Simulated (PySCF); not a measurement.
## Electronic structure of I$_{4}$In (charge −1) in real space

Input

```
{"job": {"kind": "hnmr", "xc": "PBE", "basis": {"default": "pcJ-1", "I": "dyall-v2z", "In": "dyall-v2z"}, "rel": "so"}, "charge": -1, "multiplicity": 1}
In    -0.001010     0.001480    -0.001140
I      0.010930    -0.017390     2.750750
I      2.591760     0.010090    -0.926900
I     -1.306120     2.249540    -0.897950
I     -1.295560    -2.243720    -0.924760
```

Command:

```sh
OMP_NUM_THREADS=2 python heavy_run.py task.json out
```

Geometry: GFN2-xTB.

The calculation used PBE/pcJ-1 I:dyall-v2z In:dyall-v2z, SCF density, gas phase, X2C in PySCF.

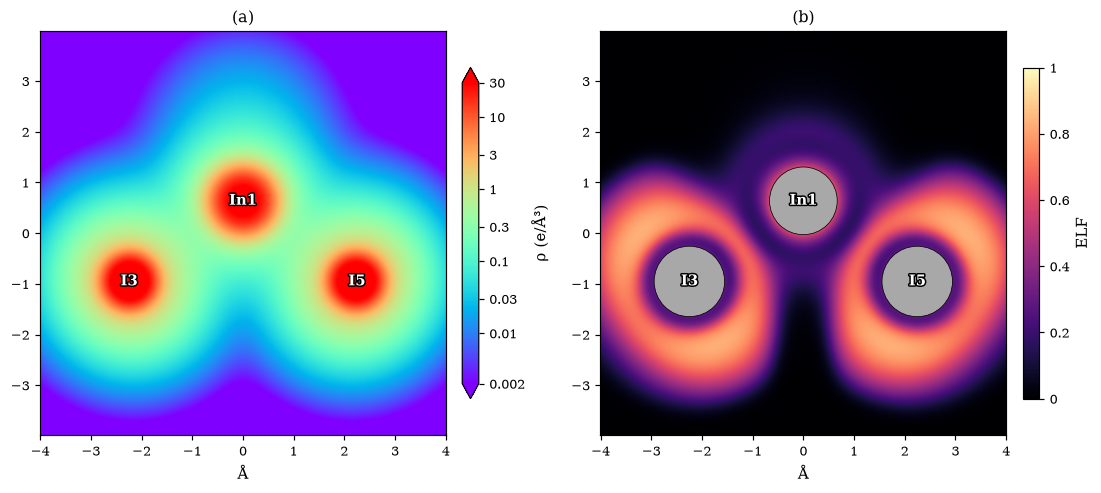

Figure 1. (a) electron density; (b) electron localisation function on the plane of atoms I3, In1 and I5. Grey discs cover the atomic cores in the ELF map.

Question: Describe what can be read from this map.

Answer: Atoms in the plane: In and I. In–I (2.75 Å): ρ is about 0.38 e/Å³ halfway; the ELF peaks at about 0.65 in the valence shell of I, 1.2 Å from its nucleus, and drops to about 0.15 between the two atoms. The ELF also peaks beside I3 and I5, away from the bonds: lone-pair regions.

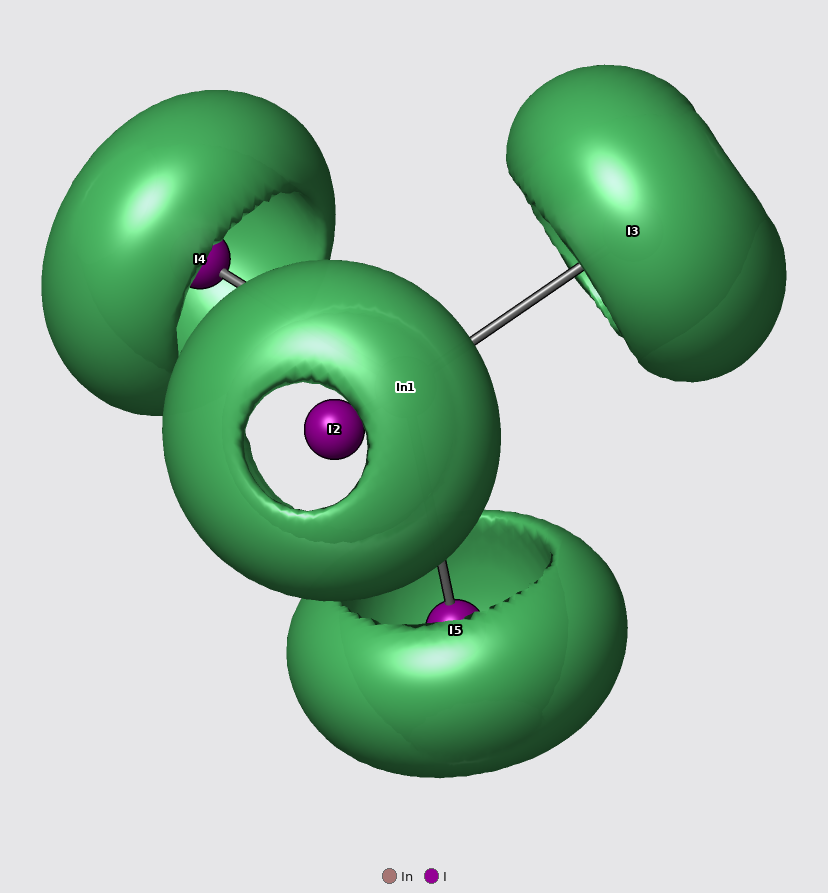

Figure 2. Isosurface of the electron localisation function at 0.75 (green), seen at a tilt. Only the valence region is drawn (cores and ρ < 0.01 e/Å³ removed).

Question: What do the ELF domains correspond to?

Answer: The ELF exceeds this value in four rings or bowls of non-bonding electrons around I.

Time and hardware: the PySCF run behind this (5 atoms in its input) took 3.6 min (wall time) on 2 threads of Intel Xeon Platinum 8223CL, with a peak memory of 3.2 GiB. The host was shared, so the time is rough.
